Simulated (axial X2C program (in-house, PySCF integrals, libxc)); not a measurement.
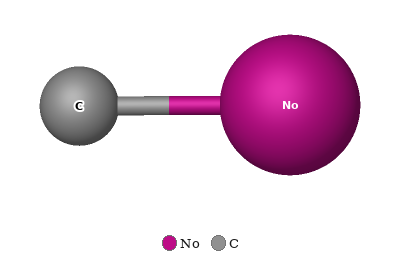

The molecule at the reference distance of 2.221 Å.

# NoC⁺: relativistic diatomic calculation

System: NoC⁺, single determinant with Ω = 3/2. The distance is the PBE0 minimum at charge 1.
Method: expectation values, HF and Kohn-Sham, two-component X2C with atomic mean-field Coulomb and Gaunt terms, No dyall-cv3z, C dyall-v3z (cores contracted) (axial X2C program (in-house, PySCF integrals, libxc)).

Input file:
```
{"zs": [102, 6], "q": 1, "bas": ["dyall-cv3z", "dyall-v3z"], "r0": 2.43, "levels": ["PBE0", "HF", "PBE", "TPSSh", "BP86"], "nst": 2}
```

The line is the task of a batch: nuclear charges, charge, bases, the levels to run, a first guess of the distance and further settings. This report covers the levels named above. The log is that of the reference distance, started from orbitals converged before.

The run was one of a batch that the task file lists, launched with:
```bash
python <driver script> task.json out
```

Output:
```
two-component X2C + atomic mean field  PBE0
basis functions 260  fitting functions 1225  grid points 5080
iter        total energy     max residual
   1     -36728.632614089     5.72e-05
   2     -36728.632614090     1.12e-06
converged
one-electron -49900.32799009  Coulomb 13670.38310697  exact exchange -147.23658400  xc functional -452.95901630  nuclear repulsion 145.81560247  atomic mean-field constant -44.30773314
```

Expectation values by level of theory:

| quantity | PBE0 | HF | PBE | TPSSh | BP86 |
| --- | --- | --- | --- | --- | --- |
| effective field for an electron dipole moment (GV/cm) | 106 | 108 | 88.0 | 96.2 | 88.0 |
| field gradient at the first nucleus (a.u.) | −6.51 | −7.11 | −6.46 | −6.52 | −6.54 |
| field gradient at the second nucleus (a.u.) | 0.0930 | −0.0377 | 0.152 | 0.0990 | 0.145 |
| A∥/gI, first nucleus (MHz) | 4680 | 2480 | 5610 | 4770 | 5740 |
| A∥/gI, second nucleus (MHz) | 59.6 | 89.3 | 57.5 | 76.0 | 63.1 |

Each column comes from one determinant, in a basis with contracted cores. The levels disagree widely: A∥/gI at the first nucleus runs from 2480 to 5740 MHz and the field gradient at the second nucleus runs from −0.0377 to 0.152 a.u. They may not all have settled in the same state, and these values aren't reliable properties of the molecule.

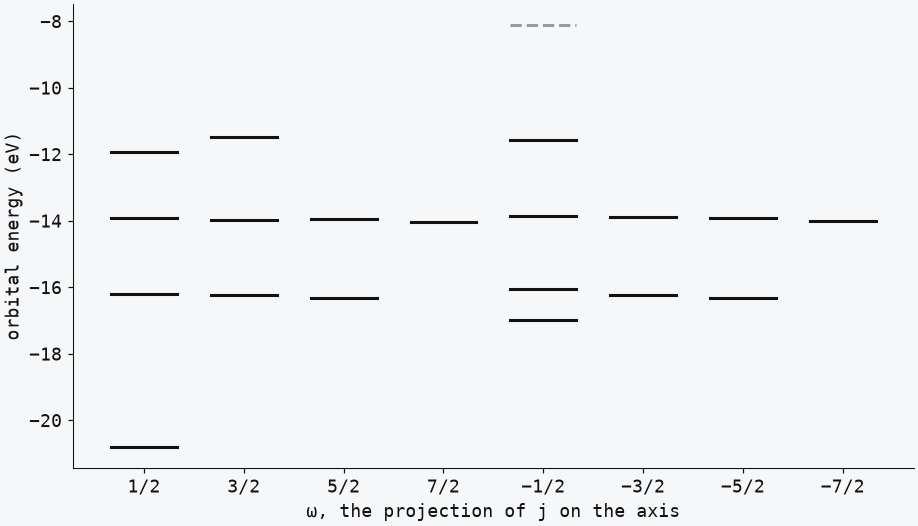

Orbital energies (PBE0) near the frontier at 2.22 Å, filled (solid) and empty (dashed). The highest filled spinor (3/2; 74 % C p, 15 % No d) lies at −11.50 eV, the lowest empty one (−1/2; 65 % No s, 16 % C p) at −8.12 eV.

Key numbers:

- outcome: converged; the levels of theory disagree widely
- hardware: 1 thread of Arm Neoverse N1, 54 GiB of memory available, shared host
- wall time: 14 s
- peak memory: 0.49 GiB
